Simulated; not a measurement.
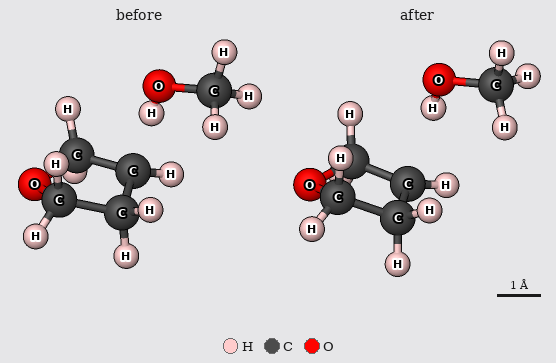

The structure of C$_{5}$H$_{11}$O$_{2}$ (multiplicity 2) (started from a transition state, displaced along its imaginary mode) before (left) and after (right) a relaxation, at one scale.

The picture is a ball-and-stick view, seen from a free direction.

The calculation used UKS PBE0-D4/def2-TZVP. Settings: force threshold 0.005 eV/Å; at most 200 steps.

Question: What changed between the two?

Answer: The energy falls by 173.0 kJ/mol in 12 accepted moves (13 points after the start). Largest force component: 16 eV/Å at the start, 0.0048 eV/Å at the end. The line search rejected the trial step at point 3 of the run, counted from 0. The atom that moves furthest after the best rigid fit is an H atom (0.48 Å). By element the largest moves are H 0.48 Å, C 0.39 Å, O 0.38 Å. Among the contacts that change: C–H 1.620 → 2.174 Å, H–O 0.788 → 0.967 Å, C–O 1.440 → 1.406 Å, C–H 1.089 → 1.082 Å. Among the angles between lasting bonds that change: H–O–C 113.3° → 108.3°, O–C–H 112.3° → 107.4°, C–C–H 120.3° → 124.2°. The run took about 90 s of wall time on a shared GPU.

Hardware: one NVIDIA H100 GPU, with 4 threads (processor not recorded). The GPU was shared with other jobs. The program was a development build.
